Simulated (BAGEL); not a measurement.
# C5H11N (piperidine) at HF/STO-3G (density fitting with cc-pvqz-jkfit)

Aim: the energy change on altering one bond length of C5H11N (piperidine) at HF/STO-3G (density fitting with cc-pvqz-jkfit), from 2 runs. 

The calculation is run with BAGEL 1.2.2.

2 further runs of the same task are left out: 2 set aside as unsound or not needed. Runs told in other sessions of the task aren't counted.

**1. The system as given**

C5H11N has 17 atoms, charge 0, and is taken as a singlet. SMILES: `C1CCNCC1`. The coordinates come from a PBE0-D4/def2-TZVP relaxation. This is one conformer, not always the lowest.

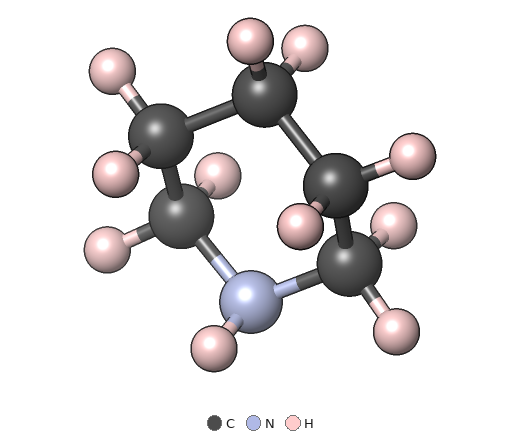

Viewed from a chosen angle; carbon dark grey, nitrogen light blue, hydrogen pink.

**2. A single-point energy at HF/STO-3G (density fitting with cc-pvqz-jkfit)**

Input file calc.json:

```json
{ "bagel": [

{
  "title": "molecule",
  "basis": "sto-3g",
  "df_basis": "cc-pvqz-jkfit",
  "angstrom": true,
  "geometry": [
    { "atom": "C", "xyz": [   -0.190750,   -0.176300,    1.321270 ] },
    { "atom": "C", "xyz": [    1.169220,   -0.390370,    0.669850 ] },
    { "atom": "C", "xyz": [    1.005110,   -0.783020,   -0.794540 ] },
    { "atom": "N", "xyz": [    0.186370,    0.136340,   -1.566050 ] },
    { "atom": "C", "xyz": [   -1.105980,    0.371390,   -0.945270 ] },
    { "atom": "C", "xyz": [   -1.024620,    0.809280,    0.513210 ] },
    { "atom": "H", "xyz": [   -0.075900,    0.168430,    2.352960 ] },
    { "atom": "H", "xyz": [   -0.719550,   -1.136930,    1.370390 ] },
    { "atom": "H", "xyz": [    1.738960,   -1.157360,    1.204750 ] },
    { "atom": "H", "xyz": [    1.753400,    0.536900,    0.729330 ] },
    { "atom": "H", "xyz": [    1.978800,   -0.876380,   -1.283390 ] },
    { "atom": "H", "xyz": [    0.531520,   -1.771960,   -0.849800 ] },
    { "atom": "H", "xyz": [    0.675930,    1.017760,   -1.672120 ] },
    { "atom": "H", "xyz": [   -1.650320,    1.108120,   -1.542510 ] },
    { "atom": "H", "xyz": [   -1.676560,   -0.564520,   -1.007450 ] },
    { "atom": "H", "xyz": [   -2.030410,    0.903850,    0.935610 ] },
    { "atom": "H", "xyz": [   -0.565230,    1.804790,    0.563770 ] }
  ]
},
{ "title": "hf" },
{ "title": "print", "file": "orbitals.molden", "orbitals": true }

]}
```

Command:

```console
$ BAGEL_NUM_THREADS=1 BAGEL calc.json > calc.out
```

What it wrote:

```text
* using 1 threads per process

  ===============================================================
  ===============================================================

  *** Geometry ***

  { "atom" : "C", "xyz" : [     -0.360465,     -0.333159,      2.496838 ] },
  { "atom" : "C", "xyz" : [      2.209506,     -0.737692,      1.265833 ] },
  { "atom" : "C", "xyz" : [      1.899383,     -1.479693,     -1.501463 ] },
  { "atom" : "N", "xyz" : [      0.352188,      0.257645,     -2.959406 ] },
  { "atom" : "C", "xyz" : [     -2.089999,      0.701825,     -1.786301 ] },
  { "atom" : "C", "xyz" : [     -1.936251,      1.529318,      0.969826 ] },
  { "atom" : "H", "xyz" : [     -0.143430,      0.318287,      4.446450 ] },
  { "atom" : "H", "xyz" : [     -1.359752,     -2.148486,      2.589662 ] },
  { "atom" : "H", "xyz" : [      3.286158,     -2.187093,      2.276648 ] },
  { "atom" : "H", "xyz" : [      3.313446,      1.014594,      1.378234 ] },
  { "atom" : "H", "xyz" : [      3.739390,     -1.656118,     -2.425256 ] },
  { "atom" : "H", "xyz" : [      1.004427,     -3.348519,     -1.605889 ] },
  { "atom" : "H", "xyz" : [      1.277323,      1.923288,     -3.159849 ] },
  { "atom" : "H", "xyz" : [     -3.118653,      2.094043,     -2.914921 ] },
  { "atom" : "H", "xyz" : [     -3.168239,     -1.066788,     -1.903805 ] },
  { "atom" : "H", "xyz" : [     -3.836919,      1.708029,      1.768047 ] },
  { "atom" : "H", "xyz" : [     -1.068130,      3.410559,      1.065371 ] },

  Number of auxiliary basis functions:     1197

  Since a DF basis is specified, we compute 2- and 3-index integrals:
    o Being stored without compression. Storage requirement is 0.016 GB

  Number of basis functions:       41
  Number of electrons      :       48

    * METHOD: MOLECULE                             3.02

  *** RHF ***

  === Nuclear Repulsion ===
   260.0089049812

      * DIIS with orbital gradients will be used.

  === RHF iteration (sto-3g) ===
      0       -247.15699536          0.00851548           0.15
      1       -247.20459855          0.00223195           0.15
      2       -247.20791390          0.00059453           0.15
      3       -247.20821593          0.00005861           0.19
      4       -247.20822170          0.00001533           0.19
      5       -247.20822207          0.00000259           0.18
      6       -247.20822208          0.00000052           0.15
      7       -247.20822208          0.00000006           0.18
      8       -247.20822208          0.00000002           0.15
      9       -247.20822208          0.00000000           0.15
    * SCF iteration converged.

    * Permanent dipole moment:
           (   -0.086812,    -0.217887,    -0.452906) a.u.

    * METHOD: HF                                   2.01

    * METHOD: PRINT                                0.01

  ===============================================================
```

Wall time 5.4 s (1 thread of Intel Xeon Platinum 8259CL at 2.50GHz (Skylake/Cascade Lake), shared host); peak memory 0.15 GiB.

**3. The distorted shape, same level**

Input file hf.json:

```json
{ "bagel": [

{
  "title": "molecule",
  "basis": "sto-3g",
  "df_basis": "cc-pvqz-jkfit",
  "angstrom": "true",
  "geometry": [
    { "atom": "C", "xyz": [      -0.361681,       0.053809,       1.160791 ] },
    { "atom": "C", "xyz": [       0.998289,      -0.160261,       0.509371 ] },
    { "atom": "C", "xyz": [       0.834179,      -0.552911,      -0.955019 ] },
    { "atom": "N", "xyz": [       0.015439,       0.366449,      -1.726529 ] },
    { "atom": "C", "xyz": [      -1.276911,       0.601499,      -1.105749 ] },
    { "atom": "C", "xyz": [      -1.195551,       1.039389,       0.352731 ] },
    { "atom": "H", "xyz": [      -0.246831,       0.398539,       2.192481 ] },
    { "atom": "H", "xyz": [      -0.890481,      -0.906821,       1.209911 ] },
    { "atom": "H", "xyz": [       1.738960,      -1.157360,       1.204750 ] },
    { "atom": "H", "xyz": [       1.582469,       0.767009,       0.568851 ] },
    { "atom": "H", "xyz": [       1.807869,      -0.646271,      -1.443869 ] },
    { "atom": "H", "xyz": [       0.360589,      -1.541851,      -1.010279 ] },
    { "atom": "H", "xyz": [       0.504999,       1.247869,      -1.832599 ] },
    { "atom": "H", "xyz": [      -1.821251,       1.338229,      -1.702989 ] },
    { "atom": "H", "xyz": [      -1.847491,      -0.334411,      -1.167929 ] },
    { "atom": "H", "xyz": [      -2.201341,       1.133959,       0.775131 ] },
    { "atom": "H", "xyz": [      -0.736161,       2.034899,       0.403291 ] }
  ]
},

{ "title": "hf" },

{ "title": "print", "file": "orbitals.molden", "orbitals": "true" }

]}
```

Command:

```console
$ BAGEL_NUM_THREADS=1 BAGEL hf.json > hf.out
```

What it wrote:

```text
* using 1 threads per process

  ===============================================================
  ===============================================================

  *** Geometry ***

  { "atom" : "C", "xyz" : [     -0.683478,      0.101684,      2.193577 ] },
  { "atom" : "C", "xyz" : [      1.886493,     -0.302849,      0.962572 ] },
  { "atom" : "C", "xyz" : [      1.576370,     -1.044850,     -1.804724 ] },
  { "atom" : "N", "xyz" : [      0.029175,      0.692488,     -3.262667 ] },
  { "atom" : "C", "xyz" : [     -2.413012,      1.136668,     -2.089563 ] },
  { "atom" : "C", "xyz" : [     -2.259264,      1.964161,      0.666565 ] },
  { "atom" : "H", "xyz" : [     -0.466443,      0.753130,      4.143189 ] },
  { "atom" : "H", "xyz" : [     -1.682765,     -1.713643,      2.286400 ] },
  { "atom" : "H", "xyz" : [      3.286158,     -2.187093,      2.276648 ] },
  { "atom" : "H", "xyz" : [      2.990433,      1.449437,      1.074973 ] },
  { "atom" : "H", "xyz" : [      3.416377,     -1.221275,     -2.728517 ] },
  { "atom" : "H", "xyz" : [      0.681414,     -2.913676,     -1.909151 ] },
  { "atom" : "H", "xyz" : [      0.954310,      2.358131,     -3.463110 ] },
  { "atom" : "H", "xyz" : [     -3.441666,      2.528886,     -3.218183 ] },
  { "atom" : "H", "xyz" : [     -3.491252,     -0.631945,     -2.207066 ] },
  { "atom" : "H", "xyz" : [     -4.159932,      2.142872,      1.464785 ] },
  { "atom" : "H", "xyz" : [     -1.391143,      3.845402,      0.762110 ] },

  Number of auxiliary basis functions:     1197

  Since a DF basis is specified, we compute 2- and 3-index integrals:
    o Being stored without compression. Storage requirement is 0.016 GB

  Number of basis functions:       41
  Number of electrons      :       48

    * METHOD: MOLECULE                             3.89

  *** RHF ***

  === Nuclear Repulsion ===
   258.6689410884

      * DIIS with orbital gradients will be used.

  === RHF iteration (sto-3g) ===
      0       -247.09308042          0.00895546           0.21
      1       -247.14505288          0.00245983           0.21
      2       -247.14891007          0.00066552           0.21
      3       -247.14928307          0.00007236           0.21
      4       -247.14928989          0.00002575           0.21
      5       -247.14929089          0.00000400           0.21
      6       -247.14929092          0.00000074           0.21
      7       -247.14929092          0.00000014           0.21
      8       -247.14929092          0.00000004           0.21
      9       -247.14929092          0.00000001           0.21
     10       -247.14929092          0.00000000           0.21
    * SCF iteration converged.

    * Permanent dipole moment:
           (   -0.026557,    -0.272756,    -0.410293) a.u.

    * METHOD: HF                                   2.75

    * METHOD: PRINT                                0.01

  ===============================================================
```

Run time: 6.9 s. Hardware: 1 thread of Intel Xeon Platinum 8259CL at 2.50GHz (Skylake/Cascade Lake), shared host; peak memory 0.14 GiB.

**4. What came out**

At HF/STO-3G (density fitting with cc-pvqz-jkfit):

```
                                                         quantity          value
                                        first shape: total energy  -247.20822 Eh
                                       first shape: dipole moment         1.30 D
                                         first shape: HOMO energy       -7.79 eV
                                         first shape: LUMO energy       15.53 eV
                                       first shape: HOMO–LUMO gap       23.32 eV
                                    distorted shape: total energy  -247.14929 Eh
                                   distorted shape: dipole moment         1.25 D
                                     distorted shape: HOMO energy       -7.80 eV
                                     distorted shape: LUMO energy       11.62 eV
                                   distorted shape: HOMO–LUMO gap       19.42 eV
energy change with the C2–H9 bond stretched from 1.095 to 1.423 Å       1.604 eV
```

What this shows: With the C2–H9 bond stretched from 1.095 to 1.423 Å the energy rises by 1.60 eV (155 kJ/mol). The first shape isn't relaxed at this level, so the change isn't measured from a minimum. The minimal basis adds a large error of its own.
